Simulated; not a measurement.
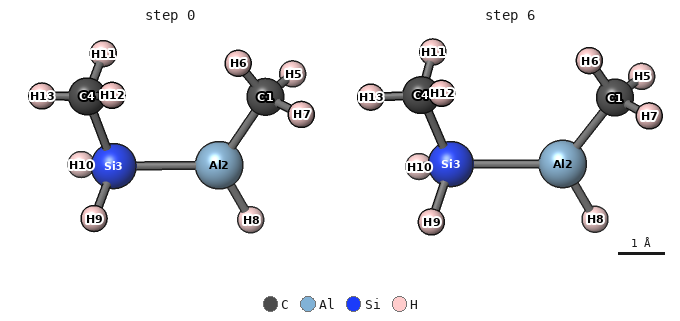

The structure of C2H9AlSi (coarse preliminary run) before (left) and after (right) a relaxation, at one scale.

A ball-and-stick model, seen at a tilt.

The start comes from a force field.

Computed with an electronic-structure code, RKS PBE-D4/def2-SVP. (force threshold 0.03 eV/Å; at most 200 steps)

Summarise the run.

Answer. The atom that moves furthest after the best rigid fit is H6 (0.25 Å). Largest moves by element: H 0.25 Å, C 0.21 Å, Si 0.09 Å, Al 0.08 Å. Among the contacts that change: Al2–Si3 2.328 → 2.468 Å, C4–H13 0.992 → 1.109 Å, C4–H11 1.181 → 1.109 Å, Si3–H9 1.449 → 1.515 Å. Bond angles that change, for instance: H12–C4–H13 114.4° → 108.1°, Si3–C4–H11 104.7° → 110.8°, H9–Si3–H10 110.2° → 105.1°. After 6 geometry steps the energy has fallen by 0.601 eV. The largest force component goes from 6.3 to 0.021 eV/Å. The forces were under the threshold at step 3 (counted from 0), but the run went on from there. The run took roughly 30 core-seconds on a shared host.

Hardware used: 4 threads of Arm Neoverse V1. The machine was shared with other jobs. The program was a development build.
